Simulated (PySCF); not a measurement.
## C4H7NO: NMR shielding calculation

C4H7NO, SMILES CC(C)=NC=O, computed with GIAO PBE0/pcSseg-1 NMR shielding, non-relativistic, gas phase (PySCF 2.14.0).

The geometry comes from this level: GFN2-xTB. Figures and captions count atoms from 1; the log counts them from 0 in places.

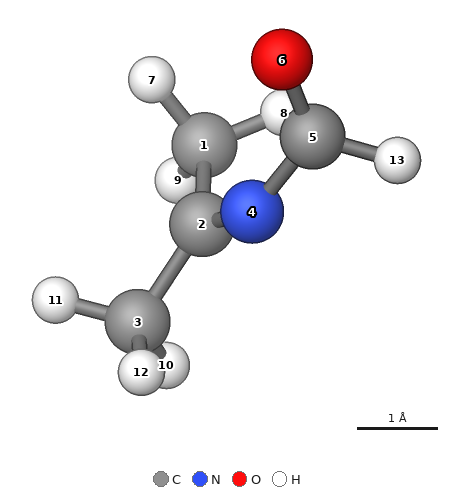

**Figure 1.** The input geometry (ball-and-stick view, seen at a tilt; atoms are numbered from 1 in the order of the input). Bond lengths as drawn: C–C 1.49 to 1.50 Å, C–H 1.09 to 1.11 Å, C–N 1.26 to 1.34 Å and C–O 1.20 Å.

Results in brief

| quantity | value |
| --- | --- |
| outcome | converged |
| total energy | −286.233080 hartree |
| HOMO | −7.16 eV |
| LUMO | −0.73 eV |
| dipole moment | 4.60 D |
| isotropic shielding, C | 20.3 to 162.0 ppm |
| isotropic shielding, N | −122.7 ppm |
| isotropic shielding, O | −158.5 ppm |
| isotropic shielding, H | 22.4 to 30.0 ppm |
| hardware | 1 CPU thread, shared host |
| wall time | 16 s |
| peak memory | 0.69 GiB |

Input
```
{"job": {"kind": "nmr", "xc": "PBE0", "basis": "pcSseg-1"}, "charge": 0, "multiplicity": 1}
C      0.542100     1.039847     0.723427
C     -0.264236    -0.035601     0.058270
C     -1.679650    -0.204981     0.498348
N      0.194362    -0.778946    -0.844571
C      1.373869    -0.976778    -1.453440
O      2.288532    -1.647749    -1.048033
H      1.200213     0.577644     1.459337
H      1.173984     1.546610    -0.003637
H     -0.095123     1.761459     1.226646
H     -2.233962     0.716980     0.330734
H     -1.705327    -0.419551     1.565353
H     -2.154494    -1.016300    -0.044596
H      1.355344    -0.562149    -2.485566
```

The first line tells a small driver script what to run in PySCF; the rest is the geometry in Å.

Launch command:
```bash
OMP_NUM_THREADS=1 python <driver script> task.json out
```

Output
```
coarse grid: 10832 points
cycle   1  E = -286.0458415526  dE =  9.242e-01  |g| = 8.338e-01  |ddm| = 3.143e+00
cycle   2  E = -285.5277806183  dE =  5.181e-01  |g| = 1.793e+00  |ddm| = 2.126e+00
cycle   3  E = -286.1754535496  dE = -6.477e-01  |g| = 2.393e-01  |ddm| = 1.701e+00
cycle   4  E = -286.1861073673  dE = -1.065e-02  |g| = 1.168e-01  |ddm| = 2.713e-01
cycle   5  E = -286.1884060041  dE = -2.299e-03  |g| = 4.419e-02  |ddm| = 9.466e-02
cycle   6  E = -286.1888425163  dE = -4.365e-04  |g| = 8.780e-03  |ddm| = 3.565e-02
cycle   7  E = -286.1888580638  dE = -1.555e-05  |g| = 3.163e-03  |ddm| = 7.772e-03
cycle   8  E = -286.1888604173  dE = -2.353e-06  |g| = 6.356e-04  |ddm| = 3.004e-03
final grid: 104640 points
cycle   9  E = -286.2330507057  dE = -1.462e-05  |g| = 1.186e-02  |ddm| = 2.225e-02
cycle  10  E = -286.2329769912  dE =  7.371e-05  |g| = 2.291e-02  |ddm| = 2.293e-02
cycle  11  E = -286.2330779383  dE = -1.009e-04  |g| = 2.680e-03  |ddm| = 1.639e-02
cycle  12  E = -286.2330794789  dE = -1.541e-06  |g| = 4.441e-04  |ddm| = 1.959e-03
cycle  13  E = -286.2330795182  dE = -3.927e-08  |g| = 1.414e-04  |ddm| = 4.359e-04
cycle  14  E = -286.2330795225  dE = -4.298e-09  |g| = 3.677e-05  |ddm| = 1.175e-04
cycle  15  E = -286.2330795227  dE = -2.602e-10  |g| = 1.132e-05  |ddm| = 3.121e-05
```

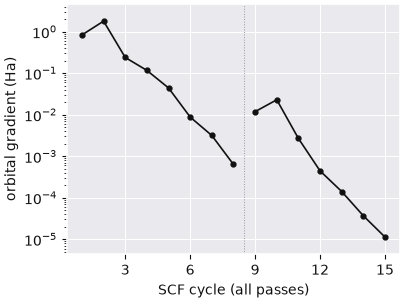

**Figure 2.** Convergence of the self-consistent field: orbital gradient against the SCF cycle. The dotted line marks the change from a coarse to the final integration grid. The first 8 cycles use a coarse grid, the final grid takes over at cycle 9, and the field converges after 15 cycles in all.

```
converged SCF energy = -286.2330795227

GIAO shielding tensors (ppm)
atom      isotropic    diamagn.    paramagn.     s11        s22        s33       span
  0 C      162.001     251.387     -89.387    143.187    153.496    189.318     46.132
  1 C       21.620     256.445    -234.825    -45.315    -27.154    137.330    182.645
  2 C      155.591     249.588     -93.997    135.730    142.779    188.264     52.534
  3 N     -122.688     335.806    -458.494   -316.617   -117.916     66.470    383.087
  4 C       20.268     247.555    -227.287    -74.183     46.377     88.611    162.794
  5 O     -158.477     398.055    -556.531   -583.684   -222.991    331.245    914.929
  6 H       29.201      30.319      -1.118     25.846     27.665     34.092      8.247
  7 H       29.969      30.957      -0.988     26.324     28.707     34.874      8.550
  8 H       29.865      30.717      -0.852     26.130     29.683     33.781      7.651
  9 H       29.558      29.554       0.004     26.644     28.371     33.658      7.014
 10 H       29.548      29.604      -0.056     26.748     28.334     33.561      6.813
 11 H       29.678      29.797      -0.119     26.137     27.931     34.967      8.830
 12 H       22.421      27.629      -5.208     20.351     22.259     24.652      4.301
```

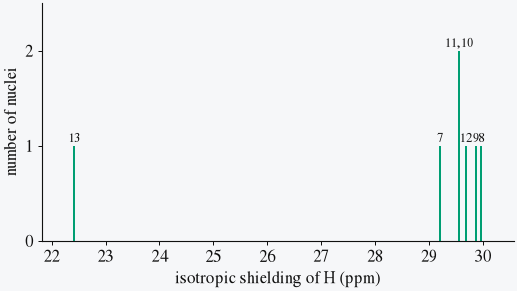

**Figure 3.** Isotropic shieldings of the hydrogen nuclei in this fixed geometry, labelled by atom number; shielding grows to the right, so chemical shift grows to the left. The least shielded is H13 (22.4 ppm), the most shielded H8 (30.0 ppm).

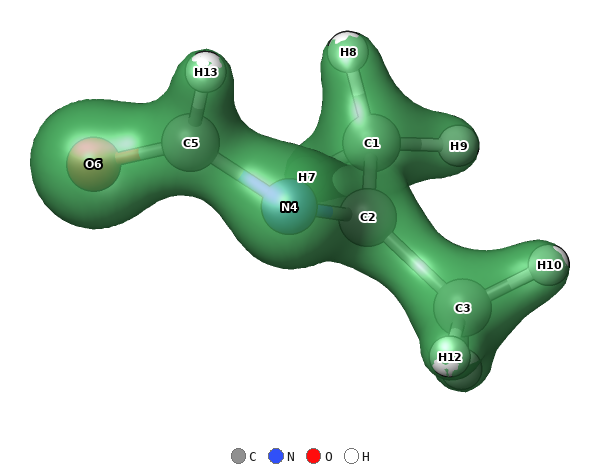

**Figure 4.** Isosurface of the total electron density at 1 e/Å³ (green), seen at an oblique angle. At this value the surface is in one piece. On the grid the lowest density along these lines, outside the cores, is 2.9 e/Å³ (C–O, 1.20 Å), 2.6 e/Å³ (C–N, 1.26 Å), 1.8 e/Å³ (C–C, 1.49 Å) and 1.9 e/Å³ (C–H, 1.09 Å).

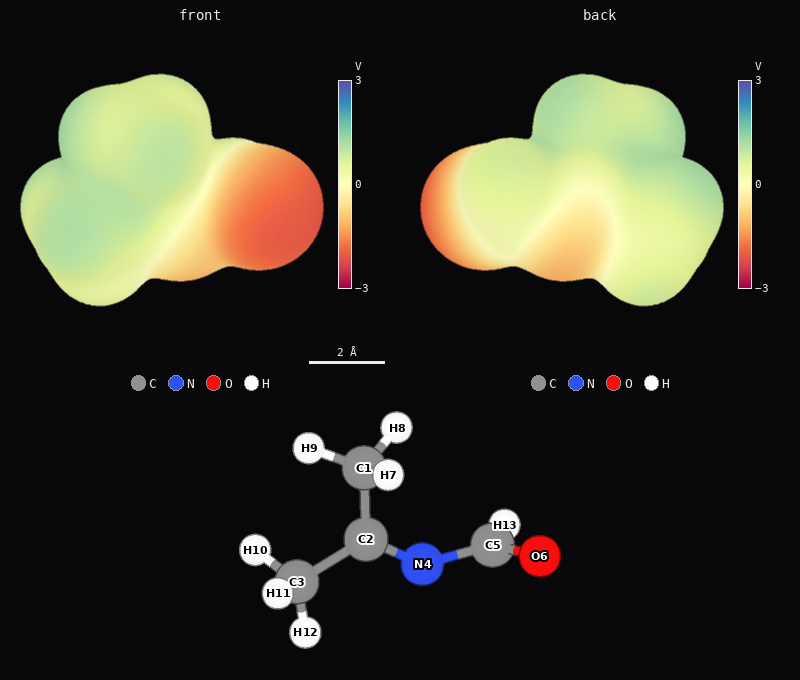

**Figure 5.** The electrostatic potential painted on the density surface at 0.002 e/bohr³, seen at a tilt and from behind; red is negative and blue positive. The bare structure is drawn below in the same view. Its dipole moment is 4.60 D.

Hardware used: one thread of Arm Neoverse V1. The machine was shared with other jobs.
